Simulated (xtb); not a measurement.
# CH6OSiZn (SMILES [CH3][Zn][O][SiH3]): GFN0-xTB

Aim: the energy change on altering one bond length of CH6OSiZn at GFN0-xTB, from 2 runs. 

The calculation is run with xtb 6.7.1.

18 further runs of the same task are left out: 18 set aside as unsound or not needed.

## Step 1: The molecule

CH6OSiZn has 10 atoms, charge 0, and is taken as a singlet. As SMILES, `[CH3][Zn][O][SiH3]`. The shape comes from GFN2-xTB, which is rough for such elements, and wasn't checked as a minimum.

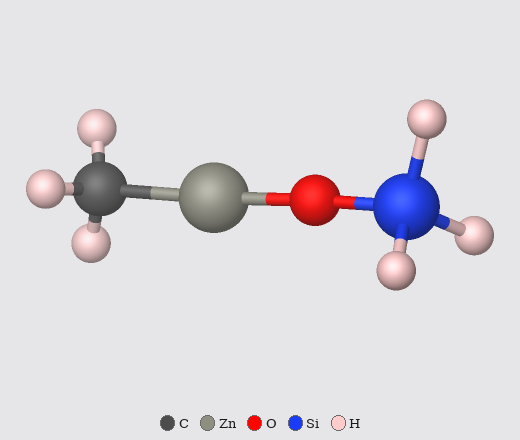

Viewed from a chosen angle; carbon dark grey, zinc grey, oxygen red, silicon blue, hydrogen pink.

## Step 2: Energy and forces at GFN0-xTB

The input, input.xyz:

```xyz
10

C     -0.538110     2.383670    -1.210600
Zn    -0.178270     0.647690    -0.319380
O      0.207690    -0.888650     0.424420
Si     0.515130    -2.279290     1.158520
H      0.071820     2.487850    -2.099300
H     -0.313410     3.212490    -0.550930
H     -1.576590     2.463290    -1.505980
H      1.966700    -2.501880     1.113300
H      0.045100    -2.182130     2.548150
H     -0.200060    -3.343050     0.441810
```

Command:

```sh
xtb input.xyz --gfn 0 --chrg 0 --grad | tee xtb.out
```

Standard output:

```text
* xtb version 6.7.1
   ID    Z sym.   atoms
    1    6 C      1
    2   30 Zn     2
    3    8 O      3
    4   14 Si     4
    5    1 H      5-10

           -------------------------------------------------
          |                Calculation Setup                |
           -------------------------------------------------

          program call               : xtb input.xyz --gfn 0 --chrg 0 --grad
          coordinate file            : input.xyz
          omp threads                :                     1

           -------------------------------------------------
          |                 G F N 0 - x T B                 |
           -------------------------------------------------

      * Hamiltonian:
        H0-scaling (s, p, d)           2.000000    2.486800    2.270000
        zeta-weighting                 1.000000
      * Dispersion:
        s8                             2.850000
        a1                             0.800000
        a2                             4.600000
        s9                             0.000000
      * Repulsion:
        kExp                           1.500000
        rExp                           1.000000
      * Coulomb:
        alpha                          0.000000
        third order                    atomic
        anisotropic                    false
      * Polar bond correction:
        rad-shift                      0.053700
        strength                      -0.012900
        en-exp                         3.484700
        en-scale                       0.509700

          ...................................................
          :                      SETUP                      :
          :.................................................:
          :  # basis functions                  34          :
          :  # atomic orbitals                  33          :
          :  # shells                           21          :
          :  # electrons                        22          :
          :  electronic temp.          300.0000000     K    :
          :  accuracy                    1.0000000          :
          :  -> integral cutoff          0.2500000E+02      :
          :  -> integral neglect         0.1000000E-07      :
          ...................................................
  Checking positiv definite overlap ...  done.

         #    Occupation            Energy/Eh            Energy/eV
      -------------------------------------------------------------
         1        2.0000           -0.6841419             -18.6164
       ...           ...                  ...                  ...
         5        2.0000           -0.5301954             -14.4274
         6        2.0000           -0.4794321             -13.0460
         7        2.0000           -0.4792271             -13.0404
         8        2.0000           -0.4788001             -13.0288
         9        2.0000           -0.4409521             -11.9989
        10        2.0000           -0.4408407             -11.9959
        11        2.0000           -0.4311248             -11.7315 (HOMO)
        12                         -0.2472763              -6.7287 (LUMO)
        13                         -0.2153309              -5.8595
        14                         -0.2151196              -5.8537
        15                         -0.1954945              -5.3197
        16                         -0.1384118              -3.7664
       ...                                ...                  ...
        33                          1.0504097              28.5831
      -------------------------------------------------------------
                  HL-Gap            0.1838485 Eh            5.0028 eV
             Fermi-level            0.0000000 Eh            0.0000 eV

 EHT (total)                   0 d,  0 h,  0 min,  0.002 sec
 EHT setup                      ...        0 min,  0.000 sec (  3.583%)
 Coordination number            ...        0 min,  0.000 sec (  1.911%)
 EEQ model density              ...        0 min,  0.000 sec (  1.531%)
 D4 Dispersion                  ...        0 min,  0.000 sec (  5.380%)
 Integral evaluation            ...        0 min,  0.001 sec ( 28.183%)
 Cholesky factorization         ...        0 min,  0.000 sec (  1.914%)
 Zeroth order Hamiltonian       ...        0 min,  0.000 sec ( 12.911%)
 Gradient calculation           ...        0 min,  0.001 sec ( 40.255%)

         :::::::::::::::::::::::::::::::::::::::::::::::::::::
         ::                     SUMMARY                     ::
         :::::::::::::::::::::::::::::::::::::::::::::::::::::
         :: total energy             -11.401519899103 Eh    ::
         :: gradient norm              0.031893462744 Eh/a0 ::
         :: HOMO-LUMO gap              5.002771792688 eV    ::
         ::.................................................::
         :: H0 energy                -11.429928132403 Eh    ::
         :: repulsion energy           0.115892776735 Eh    ::
         :: electrostat energy        -0.085556474554 Eh    ::
         :: -> Gsolv                   0.000000000000 Eh    ::
         ::    -> Gsasa                0.000000000000 Eh    ::
         ::    -> Gshift               0.000000000000 Eh    ::
         :: dispersion energy         -0.001928068880 Eh    ::
         :: short-range corr.         -0.000000000000 Eh    ::
         :: add. restraining           0.000000000000 Eh    ::
         :: total charge              -0.000000000000 e     ::
         :::::::::::::::::::::::::::::::::::::::::::::::::::::

           -------------------------------------------------
          |                Property Printout                |
           -------------------------------------------------

    * Orbital Energies and Occupations

         #    Occupation            Energy/Eh            Energy/eV
      -------------------------------------------------------------
         1        2.0000           -0.6841419             -18.6164
         2        2.0000           -0.6239854             -16.9795
         3        2.0000           -0.5960274             -16.2187
         4        2.0000           -0.5302370             -14.4285
         5        2.0000           -0.5301954             -14.4274
         6        2.0000           -0.4794321             -13.0460
         7        2.0000           -0.4792271             -13.0404
         8        2.0000           -0.4788001             -13.0288
         9        2.0000           -0.4409521             -11.9989
        10        2.0000           -0.4408407             -11.9959
        11        2.0000           -0.4311248             -11.7315 (HOMO)
        12                         -0.2472763              -6.7287 (LUMO)
        13                         -0.2153309              -5.8595
        14                         -0.2151196              -5.8537
        15                         -0.1954945              -5.3197
        16                         -0.1384118              -3.7664
        17                         -0.1267153              -3.4481
        18                         -0.1264815              -3.4417
        19                         -0.1019088              -2.7731
        20                         -0.1018611              -2.7718
        21                         -0.0742797              -2.0213
        22                         -0.0454507              -1.2368
       ...                                ...                  ...
        33                          1.0504097              28.5831
      -------------------------------------------------------------
                  HL-Gap            0.1838485 Eh            5.0028 eV
             Fermi-level            0.0000000 Eh            0.0000 eV

     #   Z          covCN         q      C6AA      α(0)
     1   6 C        3.612    -0.182    27.441     7.640
     2  30 Zn       1.599    -0.157   121.886    21.670
     3   8 O        1.506    -0.349    19.861     6.020
     4  14 Si       3.547     0.577   136.351    21.712
     5   1 H        0.925     0.110     1.694     2.036
     6   1 H        0.925     0.110     1.699     2.038
     7   1 H        0.925     0.110     1.700     2.039
     8   1 H        0.917    -0.073     4.700     3.391
     9   1 H        0.916    -0.073     4.696     3.389
    10   1 H        0.917    -0.073     4.705     3.393

 Mol. C6AA /au·bohr⁶  :       1803.357654
 Mol. C8AA /au·bohr⁸  :      77602.575182
 Mol. α(0) /au        :         73.327905

Wiberg/Mayer (AO) data.
largest (>0.10) Wiberg bond orders for each atom

 ---------------------------------------------------------------------------
     #   Z sym  total        # sym  WBO       # sym  WBO       # sym  WBO
 ---------------------------------------------------------------------------
     1   6 C    3.767 --     7 H    0.950     6 H    0.950     5 H    0.949
                             2 Zn   0.856
     2  30 Zn   1.650 --     1 C    0.856     3 O    0.633
     3   8 O    2.091 --     4 Si   1.354     2 Zn   0.633
     4  14 Si   4.058 --     3 O    1.354    10 H    0.889     8 H    0.888
                             9 H    0.888
     5   1 H    0.984 --     1 C    0.949
     6   1 H    0.984 --     1 C    0.950
     7   1 H    0.984 --     1 C    0.950
     8   1 H    0.910 --     4 Si   0.888
     9   1 H    0.910 --     4 Si   0.888
    10   1 H    0.910 --     4 Si   0.889
 ---------------------------------------------------------------------------

Topologies differ in total number of bonds
Writing topology from bond orders to xtbtopo.mol

 dipole moment from electron density (au)
     X       Y       Z
  -0.2825   0.9143  -0.4167  total (Debye):    2.653

           -------------------------------------------------
          | TOTAL ENERGY              -11.401519899103 Eh   |
          | GRADIENT NORM               0.031893462744 Eh/α |
          | HOMO-LUMO GAP               5.002771792688 eV   |
           -------------------------------------------------

------------------------------------------------------------------------
------------------------------------------------------------------------
 total:
 * wall-time:     0 d,  0 h,  0 min,  0.013 sec
 *  cpu-time:     0 d,  0 h,  0 min,  0.013 sec
 * ratio c/w:     1.000 speedup
 SCF:
 * wall-time:     0 d,  0 h,  0 min,  0.002 sec
 *  cpu-time:     0 d,  0 h,  0 min,  0.002 sec
 * ratio c/w:     0.999 speedup
```

Standard error:

```text
normal termination of xtb
```

Wall time 0.043 s (1 thread of Intel Xeon Platinum 8375C at 2.90GHz (Ice Lake), shared host).

(Continued in part 2 of 2.)
